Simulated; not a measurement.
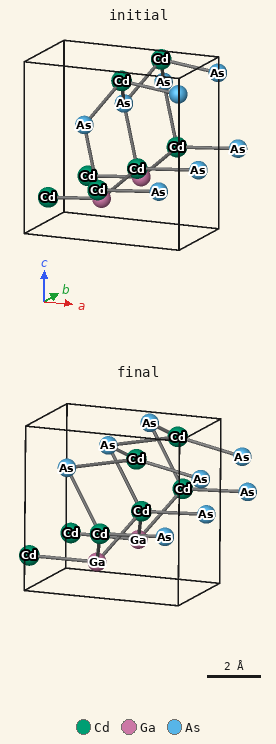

The structure of crystalline Cd3GaAs3 (built on the Zn3PBr3-6 type type) before (top) and after (bottom) a relaxation, at one scale.

Style: ball-and-stick. Shown: the cell of the calculation, repeated 1 × 2 × 1 with one cell outlined, slightly off an axis.

Theory: DFT, PBEsol, plane waves, PAW.

Input file:
```yaml
crystal:
  lattice:
    - [6.34171496, 0.0, 0.0]
    - [0.0, 3.8514549, 0.0]
    - [-0.07335853, 0.0, 6.66462273]
  atoms:
    - { symbol: Cd, position: [0.47408863, 0.0, 0.29938736] }
    - { symbol: Cd, position: [0.50049095, 0.5, 0.87470843] }
    - { symbol: Cd, position: [0.02618432, 0.5, 0.15104887] }
    - { symbol: Ga, position: [0.37090249, 0.5, 0.17739717] }
    - { symbol: As, position: [0.86933168, 0.0, 0.32860365] }
    - { symbol: As, position: [0.86717339, 0.5, 0.83224823] }
    - { symbol: As, position: [0.38782754, 0.0, 0.66995428] }
kpoints:
  mp_grid: { grid: [4, 6, 4] }
hamiltonian:
  xc: pbesol
scf:
  occupations: { method: fermi_dirac, width: 0.03 }
relax:
  f_tol: 0.01
  cell: {}
  max_steps: 120
output:
  write_density: true
  write_potential: true
  elf: true
  volumetric_format: npy
```

Run as
```bash
dft run input.yaml --threads 4 --pin off --max-ram 4608MiB --backend cpu --events-out ev --progress --plain --runs-dir out
```

> Describe what moved and what it gained.

The run was cut off at its time limit before the relaxation converged, so the last structure is only a point on the way. The largest move relative to the cell is that of As6, 1.20 Å along [1 0 −1]. By element the largest moves are As 1.20 Å, Cd 0.82 Å, Ga 0.34 Å. Cell: a 6.342 → 6.309 Å (−0.5 %), b 3.851 → 4.021 Å (+4.4 %), c 6.665 → 6.385 Å (−4.2 %), β 90.6° → 89.6°. Volume −0.5 %. Among the contacts that change: As6–As7 3.982 → 2.649 Å, As5–As6 3.870 → 2.808 Å, Ga4–As7 3.894 → 3.109 Å, As5–As7 3.978 → 3.244 Å. Bond angles that change, for instance: Cd1–As7–Cd2 118.4° → 71.3°, Ga4–Cd2–As7 113.7° → 67.7°, Ga4–Cd3–As6 119.5° → 76.5°. The space group stays Pm (No. 6). Over 9 geometry steps the energy falls by 1015 meV per atom. Largest force component: 3.2 eV/Å at the start, 0.56 eV/Å at the end. Pressure: 20.64 GPa at the start and −0.17 GPa at the end. Cost: 5.7 min on 4 threads of Intel(R) Xeon(R) Processor @ 2.50GHz (Skylake/Cascade Lake) (shared host), peak memory 0.88 GiB.
